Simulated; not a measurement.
## Simulated STM of Co monolayer on Ir(111), started ferromagnetic

Aim: Tersoff-Hamann images and vacuum spectra of Co monolayer on Ir(111), started ferromagnetic.

Main program and level: unnamed code; plane-wave DFT, PBE, built-in PAW, in the first sound run; inputs show where later runs differ.

### Step 1. Starting point

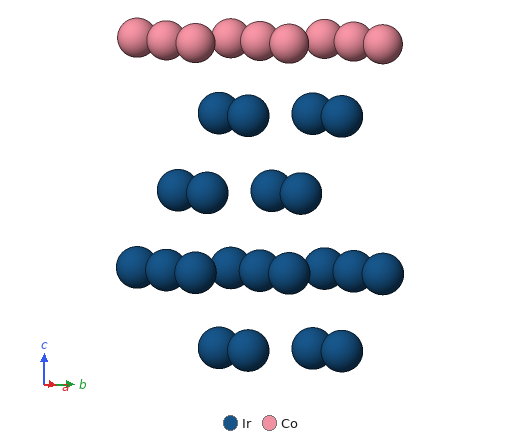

The starting structure, seen from the side, with the c axis up (iridium blue, cobalt pink). 1×2×1 cells are drawn. Some periodic images of atoms are drawn too.

The cell holds 10 atoms: 8 Ir and 2 Co. Its edges and angles: a = 5.431 Å, b = 2.715 Å, c = 25.727 Å, α = 90.0°, β = 90.0°, γ = 60.0°. Vacuum lies along c.

### Step 2. Relaxation

The structure is relaxed first, because levels and dipoles at a surface follow the positions of the outer atoms.

Input file input.yaml:

```yaml
crystal:
  lattice:
    - [5.4305800795, 0.0, 0.0]
    - [1.3576450199, 2.3515101531, 0.0]
    - [0.0, 0.0, 25.7265878986]
  atoms:
    - { symbol: Ir, position: [0.33333333, 0.66666667, 0.3303974874] }
    - { symbol: Ir, position: [0.83333333, 0.66666667, 0.3303974874] }
    - { symbol: Ir, position: [0.0, 0.0, 0.4165738992] }
    - { symbol: Ir, position: [0.5, 0.0, 0.4165738992] }
    - { symbol: Ir, position: [0.16666667, 0.33333333, 0.502750311] }
    - { symbol: Ir, position: [0.66666667, 0.33333333, 0.502750311] }
    - { symbol: Ir, position: [0.33333333, 0.66666667, 0.5889267228] }
    - { symbol: Ir, position: [0.83333333, 0.66666667, 0.5889267228] }
    - { symbol: Co, position: [0.0, 0.0, 0.6696025126], spin: 3.0 }
    - { symbol: Co, position: [0.5, 0.0, 0.6696025126], spin: 3.0 }
magnetization:
  spin_polarized: true
kpoints:
  mp_grid: { grid: [6, 12, 1] }
hamiltonian:
  xc: pbe
scf:
  occupations: { method: fermi_dirac, width: 0.1 }
  convergence: { dr2_threshold: 1.0e-08 }
efield:
  axis: 3
  dipole_correction: true
  ramp_position: 0.97
  ramp_width: 0.06
relax:
  f_tol: 0.015
  max_steps: 90
  constraints: [{ sites: [0, 1, 2, 3] }]
output:
  write_potential: true
  write_density: true
  volumetric_format: npy
```

Command:

```
dft run input.yaml --threads 4 --pin off --max-ram 6144MiB --backend cpu --events-out ev --progress --plain --runs-dir out
```

Numbers of over 12 decimals in the logs are rounded to 6 here.

Output:

```text
Engine: dft, aarch64-unknown-linux-gnu
Pseudopotentials: kind: paw
Pseudopotential: Ir, paw, valence charge 17, recommended cutoff 420 eV (normal), Ir.paw
Pseudopotential: Co, paw, valence charge 17, recommended cutoff 420 eV (normal), Co.paw
Functional definition: PBE
  parameter kappa = 0.804
  parameter beta = 0.066725
  exchange = pbe_x(kappa = kappa, mu = beta*pi^2/3)
  correlation = pbe_c(beta = beta)
Crystal: 10 atoms, lattice volume = 328.530 Å³
Basis set: ecut = 420 eV, 6423 PW (Γ), exchange–correlation on 80×40×360 points (8 copies of the dense FFT grid, shifted against one another)
Bands: 106, of which v1, the nominal top of the filled ones, is band 85 counted from 1 (84 counted from 0)
Symmetry: 4 space group operations
k-points: 25 of 72 (time reversal used)
Non-local potential: Ir, projectors of the file, l = 0: 3, l = 1: 2, l = 2: 2, l = 3: 1
Non-local potential: Co, projectors of the file, l = 0: 3, l = 1: 2, l = 2: 3, l = 3: 1
PAW form: soft (Blöchl's): semilocal exchange-correlation on the pseudo side does not see the compensation charge
PAW one-centre angular grid: Ir, 590 points (default); XC on 64 Gauss nodes
PAW one-centre angular grid: Co, 590 points (default); XC on 64 Gauss nodes
Initial density: superposition of atomic densities (neutral atoms: chi_scale 0, normalization atom)
Starting moments: Σ|m| = 6 μB on 2 of 10 sites
Initial wavefunctions: pseudopotential atomic-orbital guess
Functional: x = pbe(κ = 0.804, μ = 0.219515), c = pbe(β = 0.066725)
SCF iter   1: F=—  HF=-105730.770880 eV  |F-HF|=—  |Δ(HF+E_count)|=         —  Δρ=2.12e-2 (↑2.12e-2 ↓1.69e-2)  dr2=7.67e0  dr2_m=2.46e-1  M=5.243 μB ∫|m|=5.579 μB  β_m=1.00  ethr=3.10e-3  p=0.000 e·Å  D=2.63e-7 V/Å  ΔV_dip=-0.00 eV  dr2_dipole=3.97e-2  V_vac-E_F(+/−)=6.61/6.61 eV  ⟨swp⟩=7.6  Hψ=23062  notcnv=0  defer=96
Mixer restart at iter 1: flushing history
efield: sawtooth ramp at fractional position 0.9700 (set: `efield.ramp_position`, or a place that a band, a saddle search or an elastic batch's reference lends), width 0.0600; the density the first Hamiltonian is built on has a dipole p = 0.000 e·Å; the dipole correction subtracts the counter field D = 2.63e-7 V/Å, which shifts the + side's vacuum level by -0.00 eV against the − side's; the planar-averaged density in the ramp window peaks in size at 1.3e-5 e/Å³
preconditioner: auto → LDOS  [metal: Δε(μ)=0.015 eV  Ē_g=7.109 eV  σ=0.100 eV  W_gap=0.04  n_scr=68 (ndim 8)  ℏωp=19.4 eV  f_vac=0.523  D(μ)=11.18/eV (n_scr^D=68)]
spin=Collinear: LDOS preconditioning applied to the charge; magnetization (m = ρ↑ − ρ↓) channel mixes plain (no charge-response kernel on spin).
SCF iter   2: F=—  HF=-105730.329037 eV  |F-HF|=—  |Δ(HF+E_count)|=   4.42e-1  Δρ=1.15e-2 (↑1.15e-2 ↓9.19e-3)  dr2=2.82e0  dr2_m=2.80e-2  M=4.971 μB ∫|m|=5.636 μB  β_m=0.43  ethr=3.10e-3  p=0.006 e·Å  D=3.46e-3 V/Å  ΔV_dip=-0.09 eV  dr2_dipole=1.58e-2  V_vac-E_F(+/−)=6.14/6.23 eV  ⟨swp⟩=2.5  Hψ=7723  notcnv=1  defer=230
density mixer auto → msr1: a metal under ldos (density of states about μ 2.23 of a free-electron gas's, 68 screened modes)
SCF iter   3: F=—  HF=-105730.578118 eV  |F-HF|=—  |Δ(HF+E_count)|=   2.49e-1  Δρ=6.16e-3 (↑6.16e-3 ↓4.22e-3)  dr2=3.68e-1  dr2_m=4.39e-2  M=4.562 μB ∫|m|=5.517 μB  β_m=0.64  ethr=1.66e-3  p=0.024 e·Å  D=1.33e-2 V/Å  ΔV_dip=-0.34 eV  dr2_dipole=1.06e-1  V_vac-E_F(+/−)=5.46/5.81 eV  ⟨swp⟩=2.8  Hψ=8084  notcnv=0  defer=230
SCF iter   4: F=—  HF=-105730.813141 eV  |F-HF|=—  |Δ(HF+E_count)|=   2.35e-1  Δρ=5.80e-3 (↑5.50e-3 ↓5.80e-3)  dr2=3.25e-2  dr2_m=9.27e-2  M=4.285 μB ∫|m|=5.258 μB  β_m=0.82  ethr=2.17e-4  p=0.035 e·Å  D=1.95e-2 V/Å  ΔV_dip=-0.50 eV  dr2_dipole=6.18e-3  V_vac-E_F(+/−)=5.14/5.64 eV  ⟨swp⟩=2.2  Hψ=8484  notcnv=0  defer=233
SCF iter   5: F=—  HF=-105730.954720 eV  |F-HF|=—  |Δ(HF+E_count)|=         —  Δρ=8.73e-3 (↑6.18e-3 ↓8.73e-3)  dr2=1.18e-1  dr2_m=1.65e-1  M=3.871 μB ∫|m|=4.830 μB  β_m=0.82  ethr=1.91e-5  p=0.044 e·Å  D=2.41e-2 V/Å  ΔV_dip=-0.62 eV  dr2_dipole=1.76e-2  V_vac-E_F(+/−)=4.92/5.54 eV  ⟨swp⟩=2.6  Hψ=10483  notcnv=0  defer=235
SCF iter   6: F=—  HF=-105730.955307 eV  |F-HF|=—  |Δ(HF+E_count)|=   5.87e-4  Δρ=3.00e-3 (↑2.71e-3 ↓3.00e-3)  dr2=1.34e-2  dr2_m=2.35e-2  M=3.877 μB ∫|m|=4.804 μB  β_m=0.91  ethr=1.91e-5  p=0.043 e·Å  D=2.36e-2 V/Å  ΔV_dip=-0.61 eV  dr2_dipole=4.16e-3  V_vac-E_F(+/−)=4.93/5.53 eV  ⟨swp⟩=2.0  Hψ=8116  notcnv=0  defer=234
SCF iter   7: F=—  HF=-105730.970107 eV  |F-HF|=—  |Δ(HF+E_count)|=   1.48e-2  Δρ=1.30e-3 (↑1.25e-3 ↓1.30e-3)  dr2=3.81e-2  dr2_m=1.85e-4  M=3.805 μB ∫|m|=4.720 μB  β_m=0.69  ethr=7.89e-6  p=0.050 e·Å  D=2.75e-2 V/Å  ΔV_dip=-0.71 eV  dr2_dipole=9.51e-5  V_vac-E_F(+/−)=4.79/5.50 eV  ⟨swp⟩=3.0  Hψ=11995  notcnv=0  defer=236
SCF iter   8: F=—  HF=-105730.960582 eV  |F-HF|=—  |Δ(HF+E_count)|=   9.53e-3  Δρ=3.94e-4 (↑1.88e-4 ↓3.94e-4)  dr2=3.96e-3  dr2_m=1.60e-4  M=3.814 μB ∫|m|=4.725 μB  β_m=0.67  ethr=7.89e-6  p=0.048 e·Å  D=2.65e-2 V/Å  ΔV_dip=-0.68 eV  dr2_dipole=2.06e-3  V_vac-E_F(+/−)=4.81/5.50 eV  ⟨swp⟩=2.8  Hψ=10095  notcnv=0  defer=233
SCF iter   9: F=—  HF=-105730.960572 eV  |F-HF|=—  |Δ(HF+E_count)|=   1.01e-5  Δρ=2.12e-4 (↑1.32e-4 ↓2.12e-4)  dr2=5.03e-4  dr2_m=4.15e-5  M=3.808 μB ∫|m|=4.714 μB  β_m=0.70  ethr=2.33e-6  p=0.049 e·Å  D=2.71e-2 V/Å  ΔV_dip=-0.70 eV  dr2_dipole=1.69e-4  V_vac-E_F(+/−)=4.80/5.50 eV  ⟨swp⟩=2.0  Hψ=7137  notcnv=0  defer=234
SCF iter  10: F=—  HF=-105730.960619 eV  |F-HF|=—  |Δ(HF+E_count)|=   4.71e-5  Δρ=6.82e-5 (↑6.54e-5 ↓6.82e-5)  dr2=1.10e-5  dr2_m=1.23e-5  M=3.801 μB ∫|m|=4.706 μB  β_m=0.85  ethr=2.96e-7  p=0.049 e·Å  D=2.72e-2 V/Å  ΔV_dip=-0.70 eV  dr2_dipole=1.88e-6  V_vac-E_F(+/−)=4.80/5.50 eV  ⟨swp⟩=2.1  Hψ=7253  notcnv=0  defer=234
SCF iter  11: F=—  HF=-105730.960637 eV  |F-HF|=—  |Δ(HF+E_count)|=   1.81e-5  Δρ=3.40e-5 (↑2.32e-5 ↓3.40e-5)  dr2=2.21e-5  dr2_m=1.57e-6  M=3.795 μB ∫|m|=4.702 μB  β_m=0.85  ethr=6.48e-9  p=0.050 e·Å  D=2.73e-2 V/Å  ΔV_dip=-0.70 eV  dr2_dipole=5.92e-6  V_vac-E_F(+/−)=4.80/5.50 eV  ⟨swp⟩=3.0  Hψ=10758  notcnv=0  defer=236
SCF iter  12: F=—  HF=-105730.960638 eV  |F-HF|=—  |Δ(HF+E_count)|=   8.45e-7  Δρ=1.71e-5 (↑1.71e-5 ↓1.62e-5)  dr2=5.41e-6  dr2_m=4.66e-7  M=3.795 μB ∫|m|=4.703 μB  β_m=0.69  ethr=6.48e-9  p=0.049 e·Å  D=2.72e-2 V/Å  ΔV_dip=-0.70 eV  dr2_dipole=3.07e-8  V_vac-E_F(+/−)=4.80/5.50 eV  ⟨swp⟩=2.4  Hψ=8372  notcnv=0  defer=236
[...]
SCF iter   4: F=—  HF=-105730.998537 eV  |F-HF|=—  |Δ(HF+E_count)|=   1.99e-5  Δρ=1.30e-4 (↑8.09e-5 ↓1.30e-4)  dr2=2.89e-5  dr2_m=2.99e-5  M=3.797 μB ∫|m|=4.734 μB  β_m=0.82  ethr=4.64e-7  p=0.051 e·Å  D=2.80e-2 V/Å  ΔV_dip=-0.72 eV  dr2_dipole=7.16e-7  V_vac-E_F(+/−)=4.78/5.50 eV  ⟨swp⟩=1.8  Hψ=6553  notcnv=0  defer=229
SCF iter   5: F=—  HF=-105730.998565 eV  |F-HF|=—  |Δ(HF+E_count)|=   2.75e-5  Δρ=1.06e-4 (↑1.06e-4 ↓2.92e-5)  dr2=7.18e-5  dr2_m=7.57e-6  M=3.800 μB ∫|m|=4.737 μB  β_m=0.82  ethr=1.70e-8  p=0.051 e·Å  D=2.80e-2 V/Å  ΔV_dip=-0.72 eV  dr2_dipole=1.99e-5  V_vac-E_F(+/−)=4.78/5.50 eV  ⟨swp⟩=3.0  Hψ=11462  notcnv=0  defer=229
SCF iter   6: F=—  HF=-105730.998552 eV  |F-HF|=—  |Δ(HF+E_count)|=   1.32e-5  Δρ=1.40e-5 (↑1.40e-5 ↓1.09e-5)  dr2=7.34e-6  dr2_m=2.46e-7  M=3.800 μB ∫|m|=4.738 μB  β_m=0.69  ethr=1.70e-8  p=0.051 e·Å  D=2.81e-2 V/Å  ΔV_dip=-0.72 eV  dr2_dipole=2.98e-6  V_vac-E_F(+/−)=4.78/5.50 eV  ⟨swp⟩=2.5  Hψ=9896  notcnv=0  defer=229
SCF iter   7: F=—  HF=-105730.998552 eV  |F-HF|=—  |Δ(HF+E_count)|=   1.89e-7  Δρ=5.39e-6 (↑4.72e-6 ↓5.39e-6)  dr2=4.86e-7  dr2_m=7.55e-9  M=3.800 μB ∫|m|=4.738 μB  β_m=0.57  ethr=4.32e-9  p=0.051 e·Å  D=2.81e-2 V/Å  ΔV_dip=-0.72 eV  dr2_dipole=1.45e-7  V_vac-E_F(+/−)=4.78/5.50 eV  ⟨swp⟩=2.1  Hψ=7661  notcnv=0  defer=229
SCF iter   8: F=—  HF=-105730.998552 eV  |F-HF|=—  |Δ(HF+E_count)|=   2.04e-8  Δρ=2.42e-6 (↑2.07e-6 ↓2.42e-6)  dr2=3.36e-8  dr2_m=1.27e-8  M=3.800 μB ∫|m|=4.738 μB  β_m=0.56  ethr=2.86e-10  p=0.051 e·Å  D=2.81e-2 V/Å  ΔV_dip=-0.72 eV  dr2_dipole=1.78e-9  V_vac-E_F(+/−)=4.78/5.50 eV  ⟨swp⟩=2.7  Hψ=10144  notcnv=0  defer=229
SCF iter   9: F=—  HF=-105730.998552 eV  |F-HF|=—  |Δ(HF+E_count)|=   2.37e-8  Δρ=1.36e-6 (↑1.36e-6 ↓7.06e-7)  dr2=2.56e-8  dr2_m=1.72e-9  M=3.800 μB ∫|m|=4.738 μB  β_m=0.49  ethr=1.98e-11  p=0.051 e·Å  D=2.81e-2 V/Å  ΔV_dip=-0.72 eV  dr2_dipole=1.16e-8  V_vac-E_F(+/−)=4.78/5.50 eV  ⟨swp⟩=2.8  Hψ=10587  notcnv=0  defer=229
SCF iter  10: F=—  HF=-105730.998552 eV  |F-HF|=—  |Δ(HF+E_count)|=   2.78e-9  Δρ=6.25e-7 (↑4.36e-7 ↓6.25e-7)  dr2=1.16e-8  dr2_m=2.73e-10  M=3.800 μB ∫|m|=4.738 μB  β_m=0.55  ethr=1.51e-11  p=0.051 e·Å  D=2.81e-2 V/Å  ΔV_dip=-0.72 eV  dr2_dipole=6.32e-9  V_vac-E_F(+/−)=4.78/5.50 eV  ⟨swp⟩=1.5  Hψ=5790  notcnv=0  defer=229
SCF iter  11: F=—  HF=-105730.998552 eV  |F-HF|=—  |Δ(HF+E_count)|=   5.44e-9  Δρ=1.21e-6 (↑3.00e-7 ↓1.21e-6)  dr2=2.44e-8  dr2_m=1.12e-9  M=3.800 μB ∫|m|=4.738 μB  β_m=0.65  ethr=6.81e-12  p=0.051 e·Å  D=2.81e-2 V/Å  ΔV_dip=-0.72 eV  dr2_dipole=1.09e-8  V_vac-E_F(+/−)=4.78/5.50 eV  ⟨swp⟩=1.9  Hψ=6426  notcnv=0  defer=229
SCF iter  12: F=-105730.998552 eV  HF=-105730.998552 eV  |F-HF|=2.91e-11  |Δ(HF+E_count)|=   1.08e-8  Δρ=1.42e-7 (↑8.89e-8 ↓1.42e-7)  dr2=5.77e-11  dr2_m=3.30e-11  M=3.800 μB ∫|m|=4.738 μB  ethr=5.88e-12  p=0.051 e·Å  D=2.81e-2 V/Å  ΔV_dip=-0.72 eV  dr2_dipole=9.35e-12  V_vac-E_F(+/−)=4.78/5.50 eV  ⟨swp⟩=7.0  Hψ=30036  notcnv=0
SCF 4 converged in 12 iterations: F = -105730.998552 eV  dr2 = 5.77e-11
relax step   4: F+E_penalty+E_count = -105730.99855195 eV  Δ(F+E_penalty+E_count) = -1.632e-3 eV  max|allowed force component| = 3.013e-3 eV/Å  Δτ_max = 0.0164 Å  (12 SCF iters, accepted)
NSCF: frozen V_eff on 25 k-points
the search or the solves at the SCF's close seem to have found levels that the self-consistency loop had missed (the run counts 1). By its estimate they hold under 1e-12 electrons; where the run keeps them, the occupations were computed again with them
WARN: The output density's exchange-correlation potential varies sharply where the density is thin. Do not read a vacuum level from v_tot or v_xc, or from such a field of the output density. On a cell that repeats whose density bears no net charge and no dipole along the vacuum's axis use v_es (v_loc + v_h of the components); under efield.dipole_correction with no amplitude use v_es + v_field, which holds any externa [...]
SCF converged after 12 iterations
Magnetization: 3.7999 μB (86.9000 up, 83.1000 down)
Absolute magnetization: 4.7398 μB (∫|ρ↑−ρ↓|, with the PAW one-centre terms)
Spin contamination: 0.6983 ħ² per cell (⟨S²⟩ above its minimum at these occupations)
Per-site moments (μB) at R_I (Å): [(-0.011185, 1.120057), (-0.011185, 1.120057), (-0.032426, 1.120057), (-0.032426, 1.120057), (-0.086185, 1.120057), (-0.086185, 1.120057), (0.219041, 1.056647), (0.219041, 1.056647), (1.861304, 1.056647), (1.861304, 1.056647)]
Free energy (F): -105730.998552 eV
Harris-Foulkes:  -105730.998552 eV  (|F-HF|=2.91e-11)
Internal energy: -105730.587055 eV  (E = F + TS)
E sigma→0 (E₀):  -105730.792803 eV
Entropy (-TS):   -0.411497 eV (-41.150 meV/atom)
Fermi energy:    7.122039 eV
Dipole field:    D = 0.028110 V/Å  (p = 0.051036 e·Å, saw-weighted, corrected)
Work function:   Φ+ = 4.7752 eV   Φ− = 5.4984 eV
Levels:          The Fermi level and band energies are counted from a zero that moves with the ramp; work functions are not
--- Per-component energies (eV) ---
  E_band       = -4039.145681
  E_kinetic    = 5873.489416
  E_local      = -308990.498913  (includes V_loc(G=0)·N_el)
  E_nonlocal   = 1498.827462
  E_hartree    = 151607.882153
  E_xc         = -2452.572133
  E_vxc        = -2798.531879  (∫ρ·V_xc dr)
  E_paw        = -76821.144374  (= ΣΔE_a)
  E_vpaw       = -2837.920144  (= ΣTr[D̂ρ^β])
  E_aug_tail   = 0.000615  (compensation charges beyond the density's cutoff)
  E_efield     = 0.000717  (sawtooth field / dipole correction)
  E_vefield    = -0.278446  (∫n·V_field dr)
  E_ewald      = 123553.428003
  E_smearing   = -0.411497  (= −TS)
  E_closure    = -0.000000  (closes the sum)
  Σ components = -105730.998552   (vs F -105730.998552, Δ=0.00e0)
--- Forces (eV/Å), atoms counted from 1 ---
  atom   1  Ir     0.00000005    -0.00000003     0.17576079
  atom   2  Ir     0.00000005    -0.00000003     0.17576079
  atom   3  Ir    -0.00000006     0.00000004    -0.17556793
  atom   4  Ir    -0.00000006     0.00000004    -0.17556793
  atom   5  Ir     0.00000010    -0.00000006    -0.00144453
  atom   6  Ir     0.00000010    -0.00000006    -0.00144453
  atom   7  Ir    -0.00000003     0.00000002    -0.00176185
  atom   8  Ir    -0.00000003     0.00000002    -0.00176185
  atom   9  Co    -0.00000003     0.00000002     0.00301259
  atom  10  Co    -0.00000003     0.00000002     0.00301259
  max |Σ_I F_I| component: 1.87e-6 eV/Å
--- Band table (eV; the first three rows and the last of 50) ---
  k-point 0 ↑: bands = [... 81 lower, 6.3443, 6.3581, 6.6671, 6.7024, 7.1301, 7.1301, 7.1921, 7.3302, ... 17 higher]
  k-point 1 ↑: bands = [... 81 lower, 6.2609, 6.3649, 6.3910, 6.3945, 6.5727, 6.9924, 7.1397, 7.2264, ... 17 higher]
  k-point 2 ↑: bands = [... 81 lower, 5.8228, 5.9255, 6.1126, 6.4152, 6.4458, 6.4898, 6.6245, 7.1497, ... 17 higher]
  k-point 24 ↓: bands = [... 81 lower, 6.9724, 7.4596, 7.4596, 7.9508, 7.9508, 8.1253, 8.1253, 8.4353, ... 17 higher]
--- Relaxed structure (4 steps of the walk, 4 accepted, 0 SCFs on fresh bases) ---
  F+E_penalty+E_count = -105730.99855195 eV   max|allowed force component| = 3.013e-3 eV/Å
  atoms:
    - { symbol: Ir, position: [0.33333333, 0.66666667, 0.3303974874] }
    - { symbol: Ir, position: [0.83333333, 0.66666667, 0.3303974874] }
    - { symbol: Ir, position: [0.0, 0.0, 0.416574] }
    - { symbol: Ir, position: [0.500000, 0.0, 0.416574] }
    - { symbol: Ir, position: [0.166667, 0.333333, 0.503091] }
    - { symbol: Ir, position: [0.666667, 0.333333, 0.503091] }
    - { symbol: Ir, position: [0.333333, 0.666667, 0.591287] }
    - { symbol: Ir, position: [0.833333, 0.666667, 0.591287] }
    - { symbol: Co, position: [1.0221423595331084e-8, -1.0221423595331084e-8, 0.670032] }
    - { symbol: Co, position: [0.500000, -1.0221423595331084e-8, 0.670032] }
```

It took 4.3 min on 4 threads of Arm Neoverse V2, shared host; peak memory 1.8 GiB.

Step by step:

| step | energy less that of the first step (eV) | largest force component (eV/Å) |
| --- | --- | --- |
| 1 | 0.0000 | 0.7228 |
| 2 | -0.0111 | 0.2622 |
| 3 | -0.0363 | 0.0923 |
| 4 | -0.0379 | 0.0030 |

The run keeps the 4 symmetry operations that it works with, so distortions that break them were not tested.

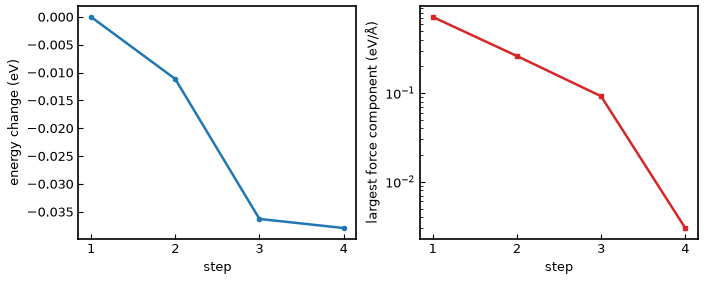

Energy and largest force along the relaxation.

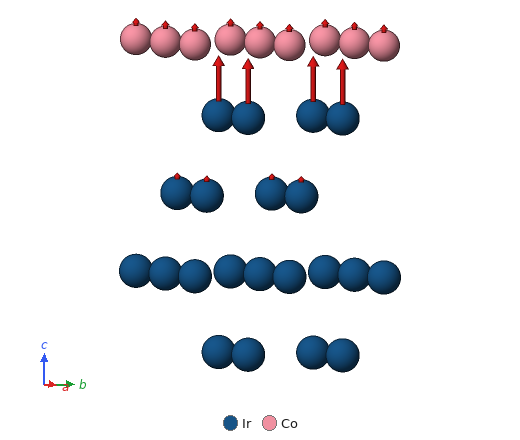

Displacements in the relaxation, exaggerated; the longest in the cell stands for 0.06 Å. 1×2×1 cells are drawn. Some periodic images of atoms are drawn too.

The atoms that moved most (Å):

| atom | dx | dy | dz | length |
| --- | --- | --- | --- | --- |
| Ir7 | 0.000 | 0.000 | 0.061 | 0.061 |
| Ir8 | 0.000 | 0.000 | 0.061 | 0.061 |
| Co10 | 0.000 | 0.000 | 0.011 | 0.011 |
| Co9 | 0.000 | 0.000 | 0.011 | 0.011 |
| Ir5 | 0.000 | 0.000 | 0.009 | 0.009 |
| Ir6 | 0.000 | 0.000 | 0.009 | 0.009 |

The relaxed structure:

```cif
data_structure
_symmetry_space_group_name_H-M 'P 1'
_symmetry_Int_Tables_number 1
_cell_length_a 5.4306
_cell_length_b 2.7153
_cell_length_c 25.7266
_cell_angle_alpha 90.000
_cell_angle_beta 90.000
_cell_angle_gamma 60.000
_cell_volume 328.53
loop_
_atom_site_label
_atom_site_type_symbol
_atom_site_fract_x
_atom_site_fract_y
_atom_site_fract_z
_atom_site_occupancy
Ir1 Ir 0.33333 0.66667 0.33040 1
Ir2 Ir 0.83333 0.66667 0.33040 1
Ir3 Ir 0.00000 0.00000 0.41657 1
Ir4 Ir 0.50000 0.00000 0.41657 1
Ir5 Ir 0.16667 0.33333 0.50309 1
Ir6 Ir 0.66667 0.33333 0.50309 1
Ir7 Ir 0.33333 0.66667 0.59129 1
Ir8 Ir 0.83333 0.66667 0.59129 1
Co9 Co 0.00000 0.00000 0.67003 1
Co10 Co 0.50000 0.00000 0.67003 1
```

This step gave:

* energy at zero smearing: -105730.7928 eV
* total moment: 3.800 μB
* work function, upper face: 4.775 eV
* work function, lower face: 5.498 eV
* dipole along the normal: 0.05104 e·Å
* step between the vacuum levels: -0.7232 eV

Site moment by atom:

| atom | site moment (μB) |
| --- | --- |
| Ir1 | -0.01 |
| Ir2 | -0.01 |
| Ir3 | -0.03 |
| Ir4 | -0.03 |
| Ir5 | -0.09 |
| Ir6 | -0.09 |
| Ir7 | 0.22 |
| Ir8 | 0.22 |
| Co9 | 1.86 |
| Co10 | 1.86 |

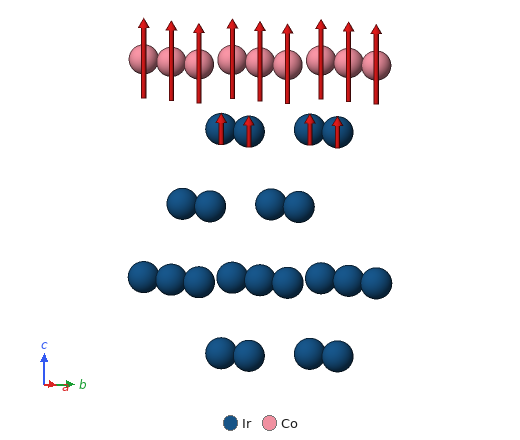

Site moment as arrows, the longest 1.86 μB. Up and down stand for the sign. Arrows give size and sign along the axis of quantisation, drawn up and down the page. Each arrow also spans its atom, so small moments look longer than they are. 1×2×1 cells are drawn. Some periodic images of atoms are drawn too.

The relaxation took 4 steps and lowered the energy by 0.038 eV; the largest force on the free atoms ends at 0.0030 eV/Å.

The work function of the upper face is 4.78 eV.

[end of part 1 of 3]

[Logs are printed without paths, hosts, clocks, repeated set-up lines and the standing remarks that a program may print on its own settings, such as how far it seeks lower states.]

[Hosts, paths, dates, database ids (printed as entryN), source tags and the programs' standing remarks are cut or masked in the printed files.]
